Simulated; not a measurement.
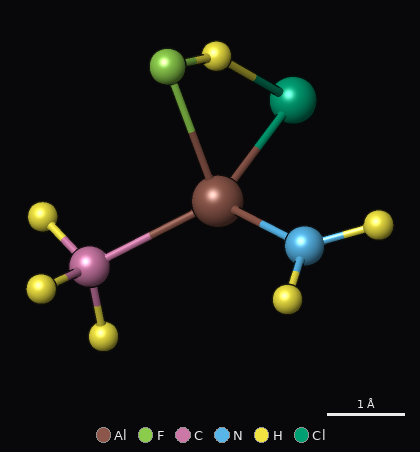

This is the input geometry for a constrained relaxation of CH6AlClFN. Style: ball-and-stick. Shown at a tilt.

The reaction that was planned forms Al1–Cl6, F2–H5 and breaks Al1–F2, H5–Cl6 (atoms numbered from 1 in input order).

Method: RKS PBE0-D4/def2-SVP.

Input
```yaml
crystal:
  periodic: [false, false, false]
  atoms:
    - {symbol: Al, position_ang: [0.152900, -0.141500, 0.255200]}
    - {symbol: F, position_ang: [0.576200, 1.763600, 0.762300]}
    - {symbol: C, position_ang: [0.042100, -0.050300, -1.720100]}
    - {symbol: N, position_ang: [-1.113300, -0.607700, 1.412700]}
    - {symbol: H, position_ang: [1.330900, 1.120000, 1.031800]}
    - {symbol: Cl, position_ang: [2.093600, -0.452900, 1.089900]}
    - {symbol: H, position_ang: [-0.844600, 0.506100, -2.031100]}
    - {symbol: H, position_ang: [0.900600, 0.441900, -2.187500]}
    - {symbol: H, position_ang: [-0.040900, -1.035900, -2.184200]}
    - {symbol: H, position_ang: [-0.997100, -0.916100, 2.369700]}
    - {symbol: H, position_ang: [-2.100300, -0.627200, 1.201100]}
basis:
  gaussian: {orbitals: def2-SVP}
hamiltonian: {xc: pbe0, dispersion: d4}
relax: {f_tol: 0.04, max_steps: 150, escape_saddle: false, constraints: [{distance: [0, 5]}, {distance: [1, 4]}, {distance: [0, 1]}, {distance: [4, 5]}]}
```

Run as
```bash
dft run in.yaml --threads 8 --pin off --events-out ev --progress --plain --max-ram 19148MiB
```

Question: What does the optimiser find from here?

Answer: The energy falls by 4.69 kcal/mol in 6 geometry steps. Largest force component left free by the constraints: 0.94 eV/Å at the start, 0.017 eV/Å at the end. The largest move after the best rigid fit is that of H5, 0.23 Å. By element the largest moves are H 0.23 Å, F 0.13 Å, N 0.09 Å, C 0.06 Å, Cl 0.05 Å, Al 0.05 Å. Among the contacts that change: Al1–C3 1.981 → 1.940 Å, C3–H7 1.092 → 1.102 Å, Al1–N4 1.778 → 1.771 Å. Bond angles that change, for instance: Al1–F2–H5 68.2° → 80.2°, F2–Al1–N4 103.5° → 110.4°, F2–Al1–Cl6 81.3° → 77.6°.

The structure at the end:

```xyz
11

Al    0.1272   -0.1029    0.2547
F     0.7062    1.7660    0.7423
C    -0.0061   -0.0524   -1.6800
N    -1.1548   -0.6552    1.3453
H     1.5295    1.2391    1.0603
Cl    2.0574   -0.4277    1.1084
H    -0.9109    0.4824   -2.0126
H     0.8607    0.4544   -2.1330
H    -0.0532   -1.0685   -2.1040
H    -1.0205   -0.9092    2.3167
H    -2.1354   -0.7260    1.1018
```

After the run, drawn alike:

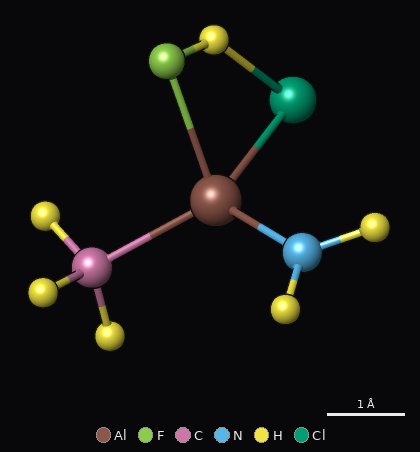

Cost: the PBE0-D4/def2-SVP run behind this (11 atoms in its input) took 8.5 s of wall time on 8 threads of Intel Xeon 6975P-C. The host was shared with other jobs. The program was a development build.
